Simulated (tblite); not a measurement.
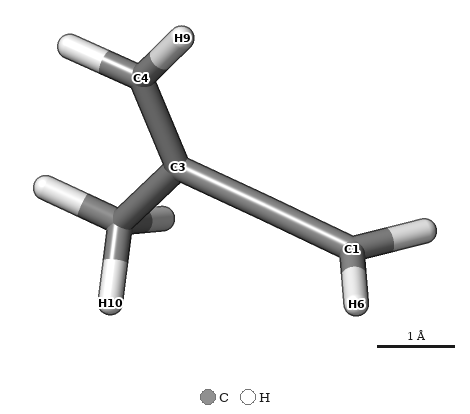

**Figure 1.** The input geometry (stick view, seen at a tilt; atoms are numbered from 1 in the order of the input).

## Geometry relaxation, with input and output: C₅H₇

System: C₅H₇, multiplicity 2.
Method: IPEA1-xTB, R-SCC (tblite 0.8.0).

The geometry comes from this level: GFN2-xTB.

**The input (script.py)**
```python
"""IPEA1-xTB geometry optimisation with ASE"""
import json
import numpy as np
from ase import Atom, Atoms
from tblite.ase import TBLite
from ase.units import kJ, mol as mol_
from ase.units import Debye
from ase.optimize import BFGSLineSearch

molecule = Atoms([
    Atom("C", (-0.753620, 2.146190, -0.170980)),
    Atom("C", (-0.374780, 0.929720, 0.013930)),
    Atom("C", (0.032720, -0.346580, 0.195290)),
    Atom("C", (-0.315180, -1.071000, 1.311810)),
    Atom("C", (0.886160, -0.966470, -0.885670)),
    Atom("H", (-0.181160, 2.998250, 0.176030)),
    Atom("H", (-1.674890, 2.396330, -0.684790)),
    Atom("H", (0.017470, -2.083980, 1.440380)),
    Atom("H", (-0.928820, -0.642510, 2.082980)),
    Atom("H", (1.730640, -0.322150, -1.123080)),
    Atom("H", (1.259520, -1.933870, -0.561280)),
    Atom("H", (0.301950, -1.103920, -1.794630)),
])
start = molecule.get_positions()

molecule.calc = TBLite(method="IPEA1-xTB", charge=0, multiplicity=2, verbosity=0)
opt = BFGSLineSearch(molecule, trajectory="opt.traj", logfile="-")
done = opt.run(fmax=0.02, steps=300)
print("converged:", done, "after", opt.nsteps, "steps")
print(f"Energy: {molecule.get_potential_energy() / (kJ / mol_):.6f} kJ/mol")
print(f"Dipole: {np.linalg.norm(molecule.get_dipole_moment()) / Debye:.4f} D")
print("Charges:", np.round(molecule.get_charges(), 4))
print("Final positions (angstrom):")
for a in molecule:
    print(f"{a.symbol:<2} {a.x:12.6f} {a.y:12.6f} {a.z:12.6f}")
print(f"largest displacement {np.linalg.norm(molecule.positions - start, axis=1).max():.4f} angstrom")
json.dump(dict(energy=molecule.get_potential_energy(), forces=molecule.get_forces().tolist(), dipole=molecule.get_dipole_moment().tolist(), charges=molecule.get_charges().tolist(),
               symbols=molecule.get_chemical_symbols(), start=start.tolist(), final=molecule.positions.tolist(), success=bool(done)), open("results.json", "w"))
```

Command:
```bash
python script.py
```

**The program's output**
```
Step[ FC]     Time          Energy          fmax
BFGSLineSearch:    0[  0] 19:27:52     -430.780015       0.3320
BFGSLineSearch:    1[  2] 19:27:52     -430.783318       0.3408
BFGSLineSearch:    2[  4] 19:27:52     -430.784573       0.2829
BFGSLineSearch:    3[  6] 19:27:52     -430.787600       0.1466
BFGSLineSearch:    4[  8] 19:27:52     -430.788685       0.1229
BFGSLineSearch:    5[ 10] 19:27:52     -430.789324       0.0543
BFGSLineSearch:    6[ 12] 19:27:52     -430.789438       0.0344
BFGSLineSearch:    7[ 14] 19:27:52     -430.789528       0.0393
BFGSLineSearch:    8[ 15] 19:27:52     -430.789695       0.0742
BFGSLineSearch:    9[ 17] 19:27:52     -430.789776       0.0387
BFGSLineSearch:   10[ 19] 19:27:52     -430.789902       0.0399
BFGSLineSearch:   11[ 21] 19:27:52     -430.789975       0.0263
BFGSLineSearch:   12[ 23] 19:27:52     -430.790013       0.0152
converged: True after 12 steps
Energy: -41564.917760 kJ/mol
Dipole: 0.5194 D
Charges: [-0.0642 -0.024   0.0022 -0.0737 -0.0584  0.0448  0.0449  0.0288  0.0239
  0.0245  0.0253  0.0257]
Final positions (angstrom):
C     -0.756529     2.154652    -0.174245
C     -0.375173     0.936083     0.009317
C      0.029188    -0.339787     0.194761
C     -0.312119    -1.077547     1.309337
C      0.885766    -0.970371    -0.882215
H     -0.192515     3.019855     0.167631
H     -1.677845     2.426324    -0.685200
H      0.022494    -2.095258     1.439151
H     -0.926545    -0.666005     2.095806
H      1.737416    -0.331386    -1.122588
H      1.262514    -1.940938    -0.557142
H      0.303358    -1.115611    -1.794623
largest displacement 0.0301 angstrom
```

**Trajectory as extended XYZ (Å, eV, eV/Å), 13 frames, from step=0 to step=12**
```
12
Properties=species:S:1:pos:R:3:forces:R:3 step=0 energy=-430.78001
C    -0.7536    2.1462   -0.1710    0.0007  -0.0837  -0.0109
C    -0.3748    0.9297    0.0139    0.1256  -0.2697  -0.0002
C     0.0327   -0.3466    0.1953   -0.0773   0.3083  -0.0959
C    -0.3152   -1.0710    1.3118    0.0803  -0.0292  -0.1331
C     0.8862   -0.9665   -0.8857   -0.0824   0.0429   0.0841
H    -0.1812    2.9983    0.1760   -0.0120   0.2333   0.0031
H    -1.6749    2.3963   -0.6848   -0.1132   0.2044  -0.0501
H     0.0175   -2.0840    1.4404    0.0267  -0.2343   0.1216
H    -0.9288   -0.6425    2.0830   -0.1133   0.0027   0.2013
H     1.7306   -0.3221   -1.1231    0.1243   0.0499  -0.0206
H     1.2595   -1.9339   -0.5613    0.1055  -0.1801   0.0060
H     0.3019   -1.1039   -1.7946   -0.0649  -0.0444  -0.1053
12
Properties=species:S:1:pos:R:3:forces:R:3 step=1 energy=-430.78332
C    -0.7536    2.1452   -0.1711    0.0398  -0.1234   0.0097
C    -0.3733    0.9266    0.0139   -0.0687   0.3234  -0.0826
C     0.0318   -0.3430    0.1942    0.0499  -0.1152  -0.0212
C    -0.3142   -1.0713    1.3103   -0.0171  -0.0452   0.0486
C     0.8852   -0.9660   -0.8847    0.0178  -0.0185  -0.0145
H    -0.1813    3.0010    0.1761   -0.0648   0.1119  -0.0303
H    -1.6762    2.3987   -0.6854   -0.0293   0.1518  -0.0042
H     0.0178   -2.0867    1.4418    0.0013  -0.1152   0.0820
H    -0.9301   -0.6425    2.0853   -0.0057  -0.0686   0.0632
H     1.7321   -0.3216   -1.1233    0.0504  -0.0040  -0.0019
H     1.2607   -1.9360   -0.5612    0.0495  -0.0645  -0.0130
H     0.3012   -1.1044   -1.7958   -0.0230  -0.0325  -0.0358
12
Properties=species:S:1:pos:R:3:forces:R:3 step=2 energy=-430.78457
C    -0.7532    2.1436   -0.1711   -0.0759   0.2687  -0.0456
C    -0.3735    0.9288    0.0131    0.0522  -0.0807  -0.0186
C     0.0320   -0.3429    0.1935   -0.0004  -0.0610   0.0328
C    -0.3141   -1.0719    1.3102   -0.0240  -0.0428   0.0599
C     0.8850   -0.9660   -0.8845    0.0612  -0.0551  -0.0581
H    -0.1820    3.0031    0.1758   -0.0994   0.0403  -0.0520
H    -1.6770    2.4011   -0.6856    0.0336   0.1194   0.0301
H     0.0179   -2.0889    1.4431   -0.0182  -0.0384   0.0615
H    -0.9307   -0.6432    2.0868    0.0333  -0.0905   0.0102
H     1.7331   -0.3214   -1.1234    0.0112  -0.0316   0.0055
H     1.2617   -1.9374   -0.5613    0.0215  -0.0030  -0.0285
H     0.3007   -1.1050   -1.7967    0.0050  -0.0252   0.0027
12
Properties=species:S:1:pos:R:3:forces:R:3 step=3 energy=-430.78760
C    -0.7550    2.1498   -0.1726    0.0255  -0.1077   0.0021
C    -0.3720    0.9313    0.0103    0.0020  -0.0103  -0.0038
C     0.0325   -0.3451    0.1933   -0.0766   0.0839   0.0829
C    -0.3146   -1.0750    1.3124    0.0600  -0.0921  -0.0485
C     0.8870   -0.9681   -0.8862    0.0324  -0.0720  -0.0290
H    -0.1876    3.0098    0.1731   -0.0273   0.0745  -0.0134
H    -1.6776    2.4116   -0.6851   -0.0077   0.0757   0.0015
H     0.0175   -2.0956    1.4488   -0.0590   0.1339   0.0092
H    -0.9307   -0.6483    2.0908    0.0389  -0.0737  -0.0139
H     1.7361   -0.3222   -1.1235   -0.0406  -0.0661   0.0045
H     1.2648   -1.9409   -0.5627   -0.0111   0.0670  -0.0527
H     0.2996   -1.1072   -1.7985    0.0636  -0.0131   0.0612
12
Properties=species:S:1:pos:R:3:forces:R:3 step=4 energy=-430.78868
C    -0.7552    2.1500   -0.1732    0.0114  -0.0132  -0.0007
C    -0.3715    0.9320    0.0092   -0.0140  -0.0197   0.0209
C     0.0312   -0.3443    0.1948    0.0277  -0.0212  -0.0267
C    -0.3137   -1.0778    1.3123   -0.0242   0.0891  -0.0248
C     0.8883   -0.9702   -0.8874   -0.0675   0.0637   0.0806
H    -0.1901    3.0136    0.1718   -0.0291   0.0150  -0.0200
H    -1.6779    2.4167   -0.6849    0.0173   0.0313   0.0102
H     0.0163   -2.0955    1.4510   -0.0031   0.0078  -0.0015
H    -0.9299   -0.6516    2.0920    0.0505  -0.0771  -0.0328
H     1.7364   -0.3237   -1.1234   -0.0185  -0.0476  -0.0045
H     1.2657   -1.9409   -0.5641    0.0113  -0.0083  -0.0198
H     0.3005   -1.1082   -1.7980    0.0383  -0.0198   0.0192
12
Properties=species:S:1:pos:R:3:forces:R:3 step=5 energy=-430.78932
C    -0.7551    2.1499   -0.1735   -0.0021   0.0314  -0.0021
C    -0.3715    0.9318    0.0092   -0.0276   0.0263   0.0129
C     0.0313   -0.3445    0.1949    0.0157   0.0100  -0.0300
C    -0.3139   -1.0770    1.3115    0.0305  -0.0325  -0.0311
C     0.8872   -0.9697   -0.8858   -0.0080  -0.0117   0.0381
H    -0.1924    3.0162    0.1705   -0.0171  -0.0205  -0.0158
H    -1.6776    2.4206   -0.6844    0.0266  -0.0040   0.0125
H     0.0154   -2.0952    1.4522    0.0046   0.0209  -0.0250
H    -0.9281   -0.6556    2.0917   -0.0240  -0.0014   0.0432
H     1.7360   -0.3260   -1.1235    0.0020  -0.0094  -0.0020
H     1.2666   -1.9411   -0.5656   -0.0057   0.0034   0.0004
H     0.3020   -1.1094   -1.7972    0.0051  -0.0125  -0.0010
12
Properties=species:S:1:pos:R:3:forces:R:3 step=6 energy=-430.78944
C    -0.7551    2.1503   -0.1736   -0.0015   0.0046  -0.0010
C    -0.3720    0.9322    0.0094   -0.0180   0.0124   0.0095
C     0.0315   -0.3443    0.1944   -0.0102   0.0240   0.0051
C    -0.3134   -1.0774    1.3109   -0.0121   0.0213   0.0069
C     0.8869   -0.9698   -0.8850    0.0132  -0.0091  -0.0192
H    -0.1930    3.0163    0.1701    0.0023   0.0014  -0.0038
H    -1.6772    2.4212   -0.6842    0.0052  -0.0014   0.0007
H     0.0154   -2.0948    1.4520    0.0187  -0.0128  -0.0259
H    -0.9282   -0.6564    2.0924    0.0028  -0.0148   0.0050
H     1.7360   -0.3265   -1.1235   -0.0014  -0.0094   0.0019
H     1.2666   -1.9411   -0.5658   -0.0053  -0.0063   0.0122
H     0.3024   -1.1098   -1.7971    0.0062  -0.0100   0.0086
12
Properties=species:S:1:pos:R:3:forces:R:3 step=7 energy=-430.78953
C    -0.7551    2.1508   -0.1737   -0.0024   0.0089   0.0006
C    -0.3730    0.9328    0.0099   -0.0021  -0.0024  -0.0002
C     0.0313   -0.3431    0.1943    0.0008  -0.0181   0.0100
C    -0.3135   -1.0768    1.3106    0.0008  -0.0164   0.0123
C     0.8871   -0.9702   -0.8850   -0.0083   0.0098   0.0095
H    -0.1935    3.0166    0.1695    0.0172   0.0194   0.0058
H    -1.6766    2.4217   -0.6839   -0.0219   0.0061  -0.0138
H     0.0161   -2.0950    1.4508    0.0074   0.0231  -0.0309
H    -0.9281   -0.6575    2.0931    0.0050  -0.0114  -0.0017
H     1.7359   -0.3273   -1.1235    0.0146   0.0013  -0.0027
H     1.2665   -1.9414   -0.5655   -0.0052  -0.0091   0.0193
H     0.3029   -1.1105   -1.7967   -0.0058  -0.0113  -0.0083
12
Properties=species:S:1:pos:R:3:forces:R:3 step=8 energy=-430.78969
C    -0.7555    2.1532   -0.1740   -0.0054   0.0003   0.0024
C    -0.3761    0.9343    0.0115    0.0234   0.0001  -0.0214
C     0.0306   -0.3412    0.1947   -0.0151  -0.0255   0.0295
C    -0.3135   -1.0769    1.3109    0.0202   0.0400  -0.0591
C     0.8869   -0.9704   -0.8840    0.0054  -0.0345   0.0254
H    -0.1929    3.0192    0.1686    0.0042  -0.0028  -0.0001
H    -1.6772    2.4236   -0.6847   -0.0084   0.0095  -0.0046
H     0.0188   -2.0935    1.4444    0.0195  -0.0481   0.0005
H    -0.9276   -0.6619    2.0953   -0.0085   0.0033   0.0104
H     1.7372   -0.3294   -1.1237   -0.0020  -0.0027   0.0046
H     1.2656   -1.9432   -0.5627   -0.0278   0.0581   0.0067
H     0.3038   -1.1138   -1.7963   -0.0055   0.0026   0.0057
12
Properties=species:S:1:pos:R:3:forces:R:3 step=9 energy=-430.78978
C    -0.7557    2.1538   -0.1740   -0.0058  -0.0061   0.0012
C    -0.3766    0.9347    0.0117    0.0260  -0.0002  -0.0232
C     0.0303   -0.3412    0.1952   -0.0008   0.0165  -0.0240
C    -0.3133   -1.0765    1.3103    0.0049  -0.0092   0.0016
C     0.8869   -0.9709   -0.8835   -0.0065   0.0028   0.0042
H    -0.1927    3.0199    0.1684   -0.0019  -0.0102  -0.0032
H    -1.6776    2.4243   -0.6850    0.0018   0.0084   0.0013
H     0.0198   -2.0936    1.4427    0.0109  -0.0284   0.0024
H    -0.9276   -0.6630    2.0959    0.0021  -0.0014  -0.0050
H     1.7376   -0.3300   -1.1237   -0.0143  -0.0097   0.0105
H     1.2650   -1.9430   -0.5619   -0.0162   0.0315   0.0155
H     0.3039   -1.1146   -1.7962    0.0000   0.0060   0.0188
12
Properties=species:S:1:pos:R:3:forces:R:3 step=10 energy=-430.78990
C    -0.7562    2.1542   -0.1740   -0.0026   0.0024  -0.0051
C    -0.3760    0.9352    0.0107    0.0107   0.0066  -0.0150
C     0.0300   -0.3406    0.1945   -0.0184   0.0017   0.0289
C    -0.3129   -1.0770    1.3102    0.0199  -0.0034  -0.0342
C     0.8865   -0.9709   -0.8827   -0.0114   0.0337  -0.0181
H    -0.1923    3.0202    0.1681   -0.0100  -0.0171  -0.0057
H    -1.6781    2.4253   -0.6853    0.0147   0.0012   0.0103
H     0.0213   -2.0945    1.4407   -0.0007  -0.0012   0.0041
H    -0.9273   -0.6643    2.0962    0.0030  -0.0037  -0.0039
H     1.7374   -0.3310   -1.1232   -0.0033   0.0023   0.0063
H     1.2636   -1.9414   -0.5600    0.0061  -0.0259   0.0293
H     0.3040   -1.1152   -1.7952   -0.0081   0.0033   0.0031
12
Properties=species:S:1:pos:R:3:forces:R:3 step=11 energy=-430.78998
C    -0.7565    2.1545   -0.1741    0.0049  -0.0026  -0.0056
C    -0.3754    0.9357    0.0098   -0.0014  -0.0014   0.0006
C     0.0295   -0.3403    0.1947   -0.0029   0.0160  -0.0029
C    -0.3123   -1.0773    1.3096   -0.0038  -0.0048   0.0055
C     0.8860   -0.9702   -0.8827   -0.0011  -0.0159   0.0162
H    -0.1924    3.0201    0.1679   -0.0045  -0.0051  -0.0023
H    -1.6780    2.4259   -0.6853    0.0051   0.0016   0.0049
H     0.0221   -2.0951    1.4397   -0.0029   0.0079   0.0016
H    -0.9271   -0.6652    2.0962    0.0149  -0.0132  -0.0172
H     1.7372   -0.3315   -1.1228    0.0114   0.0191  -0.0003
H     1.2630   -1.9411   -0.5584   -0.0014  -0.0041   0.0148
H     0.3039   -1.1155   -1.7946   -0.0183   0.0025  -0.0154
12
Properties=species:S:1:pos:R:3:forces:R:3 step=12 energy=-430.79001
C    -0.7565    2.1547   -0.1742    0.0045  -0.0006  -0.0060
C    -0.3752    0.9361    0.0093   -0.0061  -0.0068   0.0075
C     0.0292   -0.3398    0.1948    0.0101  -0.0031  -0.0109
C    -0.3121   -1.0776    1.3093    0.0006  -0.0065  -0.0014
C     0.8858   -0.9704   -0.8822    0.0026   0.0033  -0.0086
H    -0.1925    3.0198    0.1676    0.0041   0.0080   0.0023
H    -1.6779    2.4263   -0.6852   -0.0056   0.0026  -0.0019
H     0.0225   -2.0953    1.4391   -0.0019   0.0085  -0.0008
H    -0.9265   -0.6660    2.0958    0.0018  -0.0052   0.0003
H     1.7374   -0.3314   -1.1226   -0.0061   0.0040   0.0039
H     1.2625   -1.9409   -0.5571   -0.0003  -0.0070   0.0114
H     0.3034   -1.1156   -1.7946   -0.0038   0.0027   0.0042
```

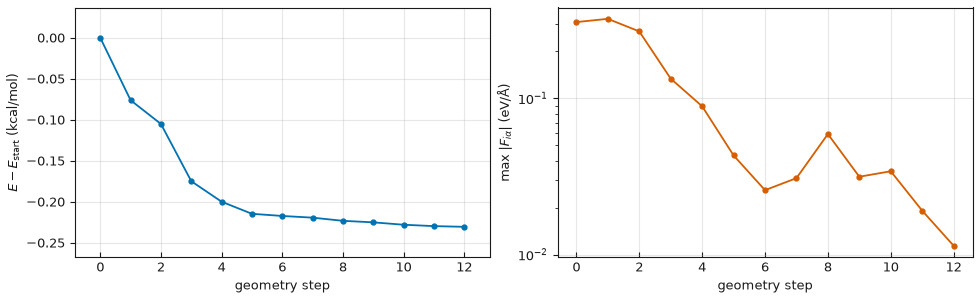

**Figure 2.** Progress of the relaxation, step by step (steps are counted from 0).

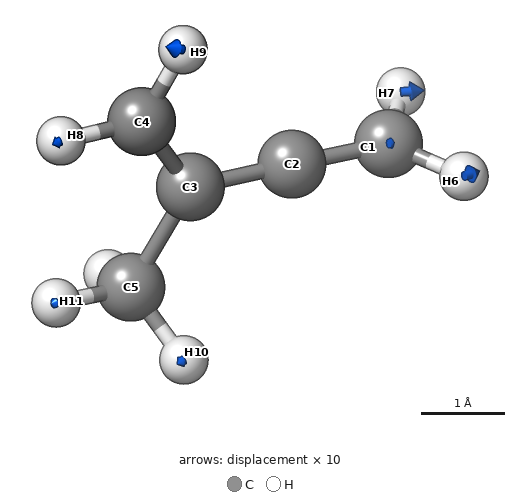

**Figure 3.** The starting structure with the displacements as blue arrows, magnified 10 times (ball-and-stick view, seen at a tilt). The two geometries are laid on each other by the best rigid fit. The largest move after the best rigid fit is that of H7, 0.030 Å. By element the largest moves are H 0.030 Å, C 0.010 Å. Distances before and after: C4–H8 1.074 → 1.079 Å, C1–H6 1.084 → 1.088 Å. The energy falls by 0.23 kcal/mol in 12 geometry steps. The largest force component goes from 0.31 to 0.011 eV/Å. (Atoms are counted from 1 in the order of the input.)

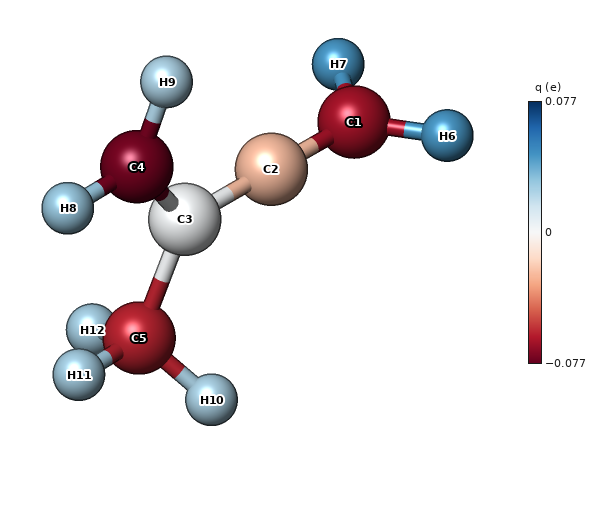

**Figure 4.** Mulliken charges, as the colour of each atom (ball-and-stick view, seen at a tilt; atoms are numbered from 1 in the order of the input). By element: C −0.07 to 0.00 and H +0.02 to +0.04 e.

**Summary**

```csv
quantity,value
outcome,converged
total energy,−15.831241 hartree
largest force,0.015 eV/Å
dipole moment,0.52 D
hardware,"1 thread of Arm Neoverse V1, 24 GiB of memory available, shared host"
wall time,0.78 s
peak memory,0.11 GiB
```

**Remarks**

Settings chosen away from the usual ones: optimiser. The record of the run, not the program, notes: no spin polarisation.
